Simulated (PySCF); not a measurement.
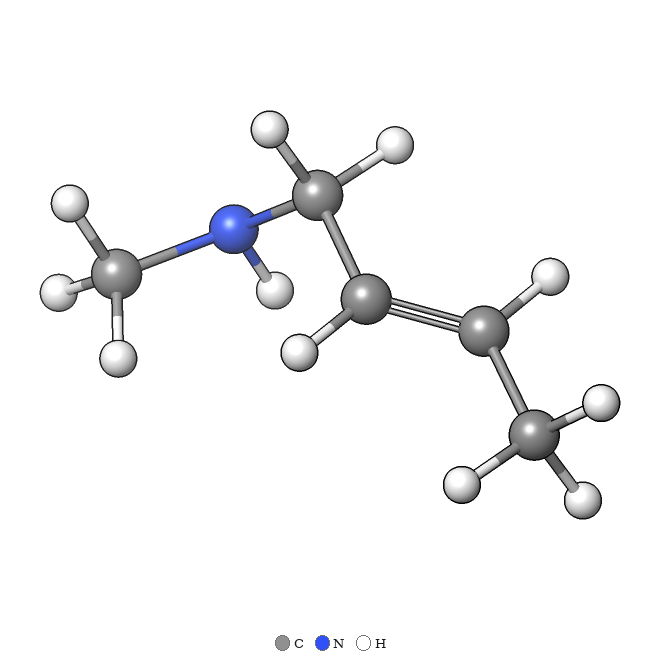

Figure drawn from computed geometries.

Rendered structure (ball-and-stick style). Double and triple bonds are drawn as two and three sticks.

Which formula does it have?

Answer. C₅H₁₁N, 17 atoms: 5 carbon, 11 hydrogen and 1 nitrogen.

Name functional groups in it.

Answer. Among them: secondary amine, alkene.

Describe its rings.

Answer. It has no ring.

The PBE0-D3(BJ)/def2-SVP geometry optimisation behind this (17 atoms in its input) took 36 s of wall time on one thread (processor not recorded).
